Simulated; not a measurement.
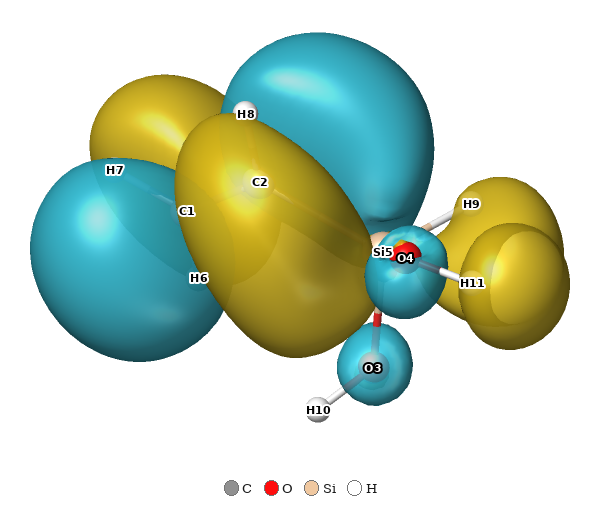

The picture shows: C₂H₆O₂Si (SMILES C=C[SiH](O)O). The LUMO at ±0.06 Å⁻³ᐟ² (yellow and cyan are the two phases), seen at an oblique angle.

Geometry: PBE0-D3(BJ)/def2-SVP.

Theory: isolated molecule in a Gaussian basis; Kohn-Sham density functional theory, functional PBE0.

```
atom    x (Å)    y (Å)    z (Å)
   C  -1.5935   0.2119  -0.9362
   C  -0.9245  -0.5786  -0.0885
   O   0.5367  -1.7213  -2.3042
   O   0.3283  -3.0793   0.1079
  Si   0.5201  -1.6075  -0.6432
   H  -1.3102   0.2811  -1.9931
   H  -2.4454   0.8253  -0.6219
   H  -1.2424  -0.6118   0.9616
   H   1.8494  -1.0251  -0.3140
   H  -0.2732  -2.0577  -2.7009
   H   1.0647  -3.6933   0.0326
```

> Describe this orbital and give its energy.

It lies mainly on C1 (about 35 %), C2 (about 25 %) and Si5 (about 15 %). Its energy is −0.76 eV.

Cost: the run behind this (11 atoms in its input) took 9.3 s (wall time) on 2 threads of Arm Neoverse V1. The host was shared, and the program was a development build.
